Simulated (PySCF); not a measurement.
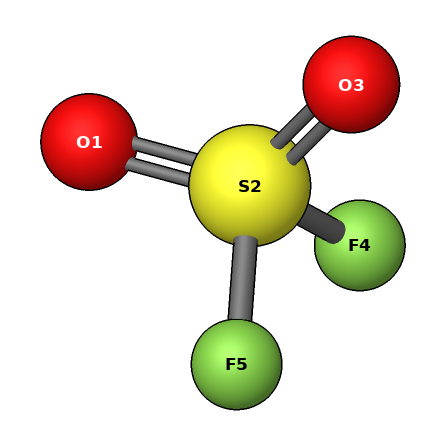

The questions are on Hirshfeld charges. The computed structure is the end point of a PBE0-D3(BJ)/def2-SVP optimisation. No frequency run is at hand to confirm it as a minimum. Level of theory: PBE0/pcSseg-1 in chloroform (IEF-PCM) (PySCF 2.14.0).

List the Hirshfeld charges.

```json
{"atom": "O1", "value (e)": "−0.25"}
{"atom": "S2", "value (e)": "0.65"}
{"atom": "O3", "value (e)": "−0.25"}
{"atom": "F4", "value (e)": "−0.07"}
{"atom": "F5", "value (e)": "−0.07"}
```

The PBE0/pcSseg-1 NMR shielding run behind this (5 atoms in its input) took 5.1 s on one thread of Arm Neoverse V1, with a peak memory of 0.43 GiB. The host was shared, so the time is rough.
